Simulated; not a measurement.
Nudged elastic band of Al₄₇O₇₂ (charge −3) (part 1 of 4)

System: Al₄₇O₇₂ (defect cell, 119 atoms in the cell, total charge −3).
Method: DFT, PBEsol, PAW, plane waves.

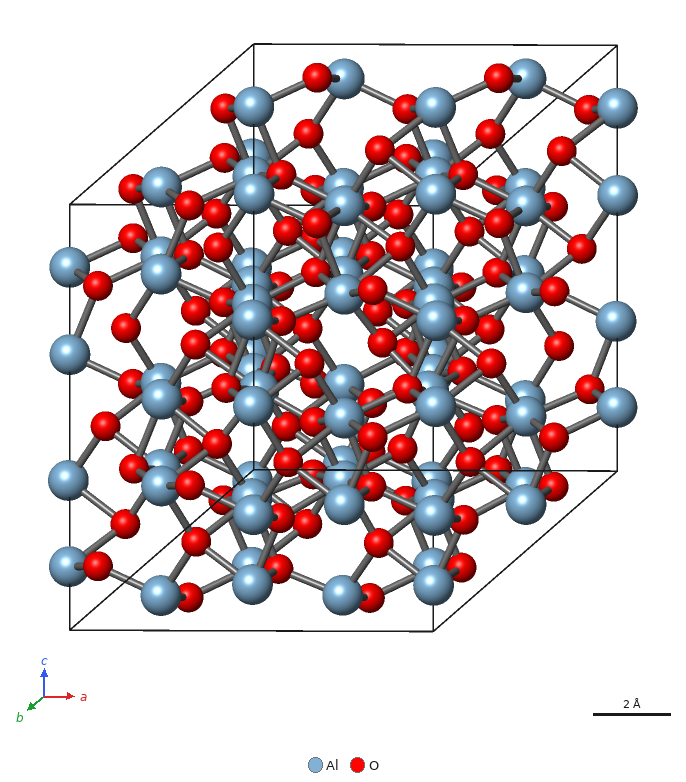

**Figure 1.** The structure as given in the input (ball-and-stick view of the cell of the calculation, seen at an oblique angle). An atom can appear more than once, as a periodic image. Near neighbours in the periodic cell (some may lie outside the picture): Al has 6 O at 1.76 to 2.13 Å; O has 4 Al at 1.81 to 2.13 Å; O has 3 Al at 1.76 to 1.84 Å.

Input file
```yaml
crystal:
  lattice:
    - [9.547862, 0.000000, 0.000000]
    - [-4.773931, 8.268691, 0.000000]
    - [0.000000, 0.000000, 13.013576]
  atoms:
    - { symbol: Al, position: [0.332799, 0.165056, 0.184441] }
    - { symbol: Al, position: [0.332159, 0.666387, 0.184435] }
    - { symbol: Al, position: [0.833026, 0.166134, 0.190640] }
    - { symbol: Al, position: [0.834128, 0.667015, 0.184437] }
    - { symbol: Al, position: [0.168016, 0.333401, 0.020520] }
    - { symbol: Al, position: [0.166341, 0.832798, 0.018884] }
    - { symbol: Al, position: [0.665745, 0.333862, 0.020517] }
    - { symbol: Al, position: [0.665268, 0.831133, 0.020526] }
    - { symbol: Al, position: [0.188308, 0.344082, 0.316529] }
    - { symbol: Al, position: [0.166346, 0.832838, 0.314962] }
    - { symbol: Al, position: [0.655136, 0.343563, 0.316522] }
    - { symbol: Al, position: [0.655613, 0.810871, 0.316535] }
    - { symbol: Al, position: [0.166677, 0.336612, 0.516335] }
    - { symbol: Al, position: [0.166354, 0.832828, 0.517533] }
    - { symbol: Al, position: [0.662589, 0.329325, 0.516337] }
    - { symbol: Al, position: [0.669837, 0.832528, 0.516344] }
    - { symbol: Al, position: [0.997193, 0.001473, 0.352264] }
    - { symbol: Al, position: [0.997678, 0.494977, 0.352265] }
    - { symbol: Al, position: [0.504164, 0.001966, 0.352257] }
    - { symbol: Al, position: [0.999360, 0.000497, 0.149519] }
    - { symbol: Al, position: [0.998662, 0.498171, 0.149516] }
    - { symbol: Al, position: [0.500977, 0.999798, 0.149509] }
    - { symbol: Al, position: [0.499683, 0.499494, 0.164242] }
    - { symbol: Al, position: [0.001400, 0.001183, 0.647805] }
    - { symbol: Al, position: [0.998000, 0.499548, 0.647807] }
    - { symbol: Al, position: [0.499637, 0.997784, 0.647813] }
    - { symbol: Al, position: [0.499686, 0.499515, 0.644629] }
    - { symbol: Al, position: [0.000218, 0.999953, 0.852197] }
    - { symbol: Al, position: [0.999219, 0.499540, 0.852195] }
    - { symbol: Al, position: [0.499636, 0.998950, 0.852200] }
    - { symbol: Al, position: [0.499688, 0.499476, 0.850872] }
    - { symbol: Al, position: [0.333985, 0.165934, 0.683517] }
    - { symbol: Al, position: [0.331842, 0.665173, 0.683515] }
    - { symbol: Al, position: [0.833014, 0.166135, 0.684845] }
    - { symbol: Al, position: [0.833227, 0.667316, 0.683514] }
    - { symbol: Al, position: [0.336478, 0.170738, 0.477501] }
    - { symbol: Al, position: [0.334085, 0.662715, 0.477505] }
    - { symbol: Al, position: [0.833019, 0.166166, 0.481045] }
    - { symbol: Al, position: [0.828433, 0.665062, 0.477501] }
    - { symbol: Al, position: [0.333916, 0.167421, 0.982020] }
    - { symbol: Al, position: [0.333353, 0.665253, 0.982019] }
    - { symbol: Al, position: [0.833009, 0.166165, 0.983503] }
    - { symbol: Al, position: [0.831750, 0.665814, 0.982019] }
    - { symbol: Al, position: [0.166189, 0.333055, 0.815064] }
    - { symbol: Al, position: [0.166330, 0.832821, 0.814897] }
    - { symbol: Al, position: [0.666092, 0.332441, 0.815064] }
    - { symbol: Al, position: [0.666706, 0.832955, 0.815067] }
    - { symbol: O, position: [0.152014, 0.997715, 0.248824] }
    - { symbol: O, position: [0.151817, 0.499344, 0.249331] }
    - { symbol: O, position: [0.652075, 0.996739, 0.250404] }
    - { symbol: O, position: [0.662779, 0.500764, 0.239937] }
    - { symbol: O, position: [0.333293, 0.012287, 0.082471] }
    - { symbol: O, position: [0.332797, 0.514311, 0.081234] }
    - { symbol: O, position: [0.832428, 0.013156, 0.083335] }
    - { symbol: O, position: [0.838278, 0.514491, 0.078843] }
    - { symbol: O, position: [0.002446, 0.154655, 0.250383] }
    - { symbol: O, position: [0.001476, 0.653603, 0.248790] }
    - { symbol: O, position: [0.499855, 0.151794, 0.249300] }
    - { symbol: O, position: [0.498429, 0.661349, 0.239904] }
    - { symbol: O, position: [0.337812, 0.336371, 0.239906] }
    - { symbol: O, position: [0.345540, 0.847140, 0.248806] }
    - { symbol: O, position: [0.844513, 0.347038, 0.250401] }
    - { symbol: O, position: [0.847359, 0.847327, 0.249309] }
    - { symbol: O, position: [0.176073, 0.160862, 0.078811] }
    - { symbol: O, position: [0.178827, 0.665834, 0.082432] }
    - { symbol: O, position: [0.680577, 0.166707, 0.083296] }
    - { symbol: O, position: [0.681350, 0.666338, 0.081215] }
    - { symbol: O, position: [0.180381, 0.012817, 0.583960] }
    - { symbol: O, position: [0.177632, 0.513149, 0.587325] }
    - { symbol: O, position: [0.680673, 0.011520, 0.585434] }
    - { symbol: O, position: [0.681320, 0.513271, 0.584667] }
    - { symbol: O, position: [0.165972, 0.178418, 0.416992] }
    - { symbol: O, position: [0.164549, 0.679707, 0.416818] }
    - { symbol: O, position: [0.668547, 0.175986, 0.418497] }
    - { symbol: O, position: [0.678146, 0.695172, 0.420897] }
    - { symbol: O, position: [0.007387, 0.330630, 0.418469] }
    - { symbol: O, position: [0.014950, 0.834567, 0.416783] }
    - { symbol: O, position: [0.516910, 0.320960, 0.420867] }
    - { symbol: O, position: [0.512267, 0.833189, 0.416958] }
    - { symbol: O, position: [0.013019, 0.180199, 0.916467] }
    - { symbol: O, position: [0.013164, 0.680641, 0.916044] }
    - { symbol: O, position: [0.513241, 0.179201, 0.916154] }
    - { symbol: O, position: [0.513617, 0.680079, 0.915525] }
    - { symbol: O, position: [0.998556, 0.346198, 0.751286] }
    - { symbol: O, position: [0.000193, 0.846812, 0.750977] }
    - { symbol: O, position: [0.499734, 0.346388, 0.750275] }
    - { symbol: O, position: [0.498983, 0.845849, 0.750654] }
    - { symbol: O, position: [0.484891, 0.317822, 0.081221] }
    - { symbol: O, position: [0.484679, 0.823110, 0.078816] }
    - { symbol: O, position: [0.986041, 0.318600, 0.083319] }
    - { symbol: O, position: [0.986906, 0.820354, 0.082450] }
    - { symbol: O, position: [0.486023, 0.163804, 0.587353] }
    - { symbol: O, position: [0.485879, 0.667360, 0.584684] }
    - { symbol: O, position: [0.987633, 0.168459, 0.585439] }
    - { symbol: O, position: [0.986335, 0.666885, 0.583973] }
    - { symbol: O, position: [0.331859, 0.317836, 0.584635] }
    - { symbol: O, position: [0.332308, 0.818759, 0.583943] }
    - { symbol: O, position: [0.830736, 0.318472, 0.585412] }
    - { symbol: O, position: [0.835387, 0.821509, 0.587318] }
    - { symbol: O, position: [0.304042, 0.482345, 0.420876] }
    - { symbol: O, position: [0.319526, 0.984244, 0.416796] }
    - { symbol: O, position: [0.820789, 0.486877, 0.416976] }
    - { symbol: O, position: [0.823166, 0.991813, 0.418482] }
    - { symbol: O, position: [0.319051, 0.332840, 0.915543] }
    - { symbol: O, position: [0.318486, 0.831824, 0.916058] }
    - { symbol: O, position: [0.818934, 0.332124, 0.916485] }
    - { symbol: O, position: [0.819925, 0.833336, 0.916171] }
    - { symbol: O, position: [0.346480, 0.998944, 0.750942] }
    - { symbol: O, position: [0.346519, 0.499400, 0.750232] }
    - { symbol: O, position: [0.847513, 0.000585, 0.751259] }
    - { symbol: O, position: [0.846730, 0.500157, 0.750622] }
    - { symbol: O, position: [0.153340, 0.152466, 0.750630] }
    - { symbol: O, position: [0.152376, 0.652712, 0.750958] }
    - { symbol: O, position: [0.652990, 0.151679, 0.751275] }
    - { symbol: O, position: [0.652796, 0.652666, 0.750256] }
    - { symbol: O, position: [0.165847, 0.485896, 0.916132] }
    - { symbol: O, position: [0.167355, 0.985972, 0.916025] }
    - { symbol: O, position: [0.666344, 0.485518, 0.915512] }
    - { symbol: O, position: [0.667064, 0.986117, 0.916454] }
  symmetry: { detect: false }
kpoints:
  mp_grid: { grid: [1, 1, 1], shift: [0.25, 0.25, 0.25] }
hamiltonian:
  xc: pbesol
total_charge: -3
scf:
  occupations: { method: fermi_dirac, width: 0.01 }
neb:
  images: 5
  f_tol: 0.06
  max_iterations: 90
  relax_end_points: true
  final_atoms:
    - { symbol: Al, position: [0.332799, 0.165056, 0.184441] }
    - { symbol: Al, position: [0.332159, 0.666387, 0.184435] }
    - { symbol: Al, position: [0.833026, 0.166134, 0.190640] }
    - { symbol: Al, position: [0.834128, 0.667015, 0.184437] }
    - { symbol: Al, position: [0.168016, 0.333401, 0.020520] }
    - { symbol: Al, position: [0.166341, 0.832798, 0.018884] }
    - { symbol: Al, position: [0.665745, 0.333862, 0.020517] }
    - { symbol: Al, position: [0.665268, 0.831133, 0.020526] }
    - { symbol: Al, position: [0.188308, 0.344082, 0.316529] }
    - { symbol: Al, position: [0.166346, 0.832838, 0.314962] }
    - { symbol: Al, position: [0.655136, 0.343563, 0.316522] }
    - { symbol: Al, position: [0.655613, 0.810871, 0.316535] }
    - { symbol: Al, position: [0.166677, 0.336612, 0.516335] }
    - { symbol: Al, position: [0.166354, 0.832828, 0.517533] }
    - { symbol: Al, position: [0.662589, 0.329325, 0.516337] }
    - { symbol: Al, position: [0.669837, 0.832528, 0.516344] }
    - { symbol: Al, position: [0.997193, 0.001473, 0.352264] }
    - { symbol: Al, position: [0.997678, 0.494977, 0.352265] }
    - { symbol: Al, position: [0.504164, 0.001966, 0.352257] }
    - { symbol: Al, position: [0.999360, 0.000497, 0.149519] }
    - { symbol: Al, position: [0.998662, 0.498171, 0.149516] }
    - { symbol: Al, position: [0.500977, 0.999798, 0.149509] }
    - { symbol: Al, position: [0.499683, 0.499494, 0.164242] }
    - { symbol: Al, position: [0.001400, 0.001183, 0.647805] }
    - { symbol: Al, position: [0.998000, 0.499548, 0.647807] }
    - { symbol: Al, position: [0.499637, 0.997784, 0.647813] }
    - { symbol: Al, position: [0.499686, 0.499515, 0.644629] }
    - { symbol: Al, position: [0.000218, 0.999953, 0.852197] }
    - { symbol: Al, position: [0.999219, 0.499540, 0.852195] }
    - { symbol: Al, position: [0.499636, 0.998950, 0.852200] }
    - { symbol: Al, position: [0.499688, 0.499476, 0.850872] }
    - { symbol: Al, position: [0.333985, 0.165934, 0.683517] }
    - { symbol: Al, position: [0.331842, 0.665173, 0.683515] }
    - { symbol: Al, position: [0.833014, 0.166135, 0.684845] }
    - { symbol: Al, position: [0.833227, 0.667316, 0.683514] }
    - { symbol: Al, position: [0.336478, 0.170738, 0.477501] }
    - { symbol: Al, position: [0.500000, 0.500000, 0.352060] }
    - { symbol: Al, position: [0.833019, 0.166166, 0.481045] }
    - { symbol: Al, position: [0.828433, 0.665062, 0.477501] }
    - { symbol: Al, position: [0.333916, 0.167421, 0.982020] }
    - { symbol: Al, position: [0.333353, 0.665253, 0.982019] }
    - { symbol: Al, position: [0.833009, 0.166165, 0.983503] }
    - { symbol: Al, position: [0.831750, 0.665814, 0.982019] }
    - { symbol: Al, position: [0.166189, 0.333055, 0.815064] }
    - { symbol: Al, position: [0.166330, 0.832821, 0.814897] }
    - { symbol: Al, position: [0.666092, 0.332441, 0.815064] }
    - { symbol: Al, position: [0.666706, 0.832955, 0.815067] }
    - { symbol: O, position: [0.152014, 0.997715, 0.248824] }
    - { symbol: O, position: [0.151817, 0.499344, 0.249331] }
    - { symbol: O, position: [0.652075, 0.996739, 0.250404] }
    - { symbol: O, position: [0.662779, 0.500764, 0.239937] }
    - { symbol: O, position: [0.333293, 0.012287, 0.082471] }
    - { symbol: O, position: [0.332797, 0.514311, 0.081234] }
    - { symbol: O, position: [0.832428, 0.013156, 0.083335] }
    - { symbol: O, position: [0.838278, 0.514491, 0.078843] }
    - { symbol: O, position: [0.002446, 0.154655, 0.250383] }
    - { symbol: O, position: [0.001476, 0.653603, 0.248790] }
    - { symbol: O, position: [0.499855, 0.151794, 0.249300] }
    - { symbol: O, position: [0.498429, 0.661349, 0.239904] }
    - { symbol: O, position: [0.337812, 0.336371, 0.239906] }
    - { symbol: O, position: [0.345540, 0.847140, 0.248806] }
    - { symbol: O, position: [0.844513, 0.347038, 0.250401] }
    - { symbol: O, position: [0.847359, 0.847327, 0.249309] }
    - { symbol: O, position: [0.176073, 0.160862, 0.078811] }
    - { symbol: O, position: [0.178827, 0.665834, 0.082432] }
    - { symbol: O, position: [0.680577, 0.166707, 0.083296] }
    - { symbol: O, position: [0.681350, 0.666338, 0.081215] }
    - { symbol: O, position: [0.180381, 0.012817, 0.583960] }
    - { symbol: O, position: [0.177632, 0.513149, 0.587325] }
    - { symbol: O, position: [0.680673, 0.011520, 0.585434] }
    - { symbol: O, position: [0.681320, 0.513271, 0.584667] }
    - { symbol: O, position: [0.165972, 0.178418, 0.416992] }
    - { symbol: O, position: [0.164549, 0.679707, 0.416818] }
    - { symbol: O, position: [0.668547, 0.175986, 0.418497] }
    - { symbol: O, position: [0.678146, 0.695172, 0.420897] }
    - { symbol: O, position: [0.007387, 0.330630, 0.418469] }
    - { symbol: O, position: [0.014950, 0.834567, 0.416783] }
    - { symbol: O, position: [0.516910, 0.320960, 0.420867] }
    - { symbol: O, position: [0.512267, 0.833189, 0.416958] }
    - { symbol: O, position: [0.013019, 0.180199, 0.916467] }
    - { symbol: O, position: [0.013164, 0.680641, 0.916044] }
    - { symbol: O, position: [0.513241, 0.179201, 0.916154] }
    - { symbol: O, position: [0.513617, 0.680079, 0.915525] }
    - { symbol: O, position: [0.998556, 0.346198, 0.751286] }
    - { symbol: O, position: [0.000193, 0.846812, 0.750977] }
    - { symbol: O, position: [0.499734, 0.346388, 0.750275] }
    - { symbol: O, position: [0.498983, 0.845849, 0.750654] }
    - { symbol: O, position: [0.484891, 0.317822, 0.081221] }
    - { symbol: O, position: [0.484679, 0.823110, 0.078816] }
    - { symbol: O, position: [0.986041, 0.318600, 0.083319] }
    - { symbol: O, position: [0.986906, 0.820354, 0.082450] }
    - { symbol: O, position: [0.486023, 0.163804, 0.587353] }
    - { symbol: O, position: [0.485879, 0.667360, 0.584684] }
    - { symbol: O, position: [0.987633, 0.168459, 0.585439] }
    - { symbol: O, position: [0.986335, 0.666885, 0.583973] }
    - { symbol: O, position: [0.331859, 0.317836, 0.584635] }
    - { symbol: O, position: [0.332308, 0.818759, 0.583943] }
    - { symbol: O, position: [0.830736, 0.318472, 0.585412] }
    - { symbol: O, position: [0.835387, 0.821509, 0.587318] }
    - { symbol: O, position: [0.304042, 0.482345, 0.420876] }
    - { symbol: O, position: [0.319526, 0.984244, 0.416796] }
    - { symbol: O, position: [0.820789, 0.486877, 0.416976] }
    - { symbol: O, position: [0.823166, 0.991813, 0.418482] }
    - { symbol: O, position: [0.319051, 0.332840, 0.915543] }
    - { symbol: O, position: [0.318486, 0.831824, 0.916058] }
    - { symbol: O, position: [0.818934, 0.332124, 0.916485] }
    - { symbol: O, position: [0.819925, 0.833336, 0.916171] }
    - { symbol: O, position: [0.346480, 0.998944, 0.750942] }
    - { symbol: O, position: [0.346519, 0.499400, 0.750232] }
    - { symbol: O, position: [0.847513, 0.000585, 0.751259] }
    - { symbol: O, position: [0.846730, 0.500157, 0.750622] }
    - { symbol: O, position: [0.153340, 0.152466, 0.750630] }
    - { symbol: O, position: [0.152376, 0.652712, 0.750958] }
    - { symbol: O, position: [0.652990, 0.151679, 0.751275] }
    - { symbol: O, position: [0.652796, 0.652666, 0.750256] }
    - { symbol: O, position: [0.165847, 0.485896, 0.916132] }
    - { symbol: O, position: [0.167355, 0.985972, 0.916025] }
    - { symbol: O, position: [0.666344, 0.485518, 0.915512] }
    - { symbol: O, position: [0.667064, 0.986117, 0.916454] }
```

Hardware: 1 × NVIDIA H100 80GB HBM3, 4 threads of AMD EPYC, 45 GiB of memory available, shared host.

Launch command:
```bash
dft run in.yaml --threads 4 --pin off --max-ram 42750MiB --runs-dir r --events-out ev --progress --plain --backend cuda --devices 0, --max-vram 37GiB
```

Output
```
Pseudopotentials: kind: paw
Functional definition: PBEsol
  exchange = pbesol_x
  correlation = pbesol_c
parallel-image band execution: 3 concurrent image workers
NEB image 0
Crystal: 119 atoms, lattice volume = 1027.400 Å³
Basis set: ecut = 420 eV, 20023 PW (Γ), exchange–correlation on 128×128×180 points (8 copies of the dense FFT grid, shifted against one another)
Bands: 407, of which v1, the nominal top of the filled ones, is band 288 counted from 1 (287 counted from 0)
Symmetry: 1 space group operations
k-points: 1
Non-local potential: Al, projectors of the file, l = 0: 2, l = 1: 2, l = 2: 1
Non-local potential: O, projectors of the file, l = 0: 2, l = 1: 2, l = 2: 1
PAW form: soft (Blöchl's): semilocal exchange-correlation on the pseudo side does not see the compensation charge
PAW frozen core: Al, regenerated for the run's functional, and the local potential with it (the file was generated under x = pbe(κ = 0.804, μ = 0.2195149727645171), c = pbe(β = 0.06672455060314922))
PAW frozen core: O, regenerated for the run's functional, and the local potential with it (the file was generated under x = pbe(κ = 0.804, μ = 0.2195149727645171), c = pbe(β = 0.06672455060314922))
PAW one-centre angular grid: Al, 110 points (default); XC on 64 Gauss nodes
PAW one-centre angular grid: O, 110 points (default); XC on 64 Gauss nodes
Initial density: superposition of atomic densities (neutral atoms scaled as one to the charged cell's electrons: chi_scale 0, normalization atom), corrected by the library's trained network
Initial wavefunctions: pseudopotential atomic-orbital guess
Functional: x = pbesol(κ = 0.804, μ = 0.12345679012345678), c = pbesol(β = 0.046)
```

Timing: the PBEsol path search behind this (119 atoms in its input) needed 3.7 min (wall time) on one NVIDIA H100 GPU, with 4 threads of AMD EPYC 7R13. The machine was shared, and the program was a development build.
